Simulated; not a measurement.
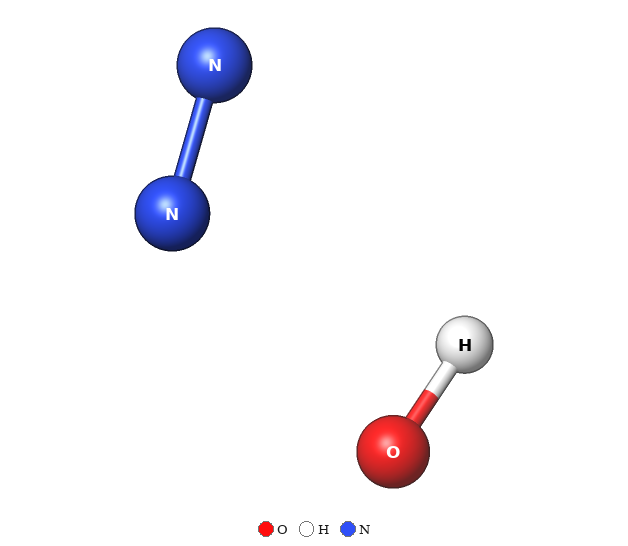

The picture comes from a calculation with the program.

Ball-and-stick drawing of a structure.

State: charge −1, singlet.

Which formula does it have?

HN₂O⁻, 4 atoms: 1 hydrogen, 2 nitrogen and 1 oxygen. Judged by distances it falls into 2 fragments: HO, N2.

Give the symmetry (Schoenflies symbol).

Cs.

Time and hardware: the run behind this (4 atoms in its input) took 5.5 s on 2 threads of Arm Neoverse V1. The host was shared, and the program was a development build.
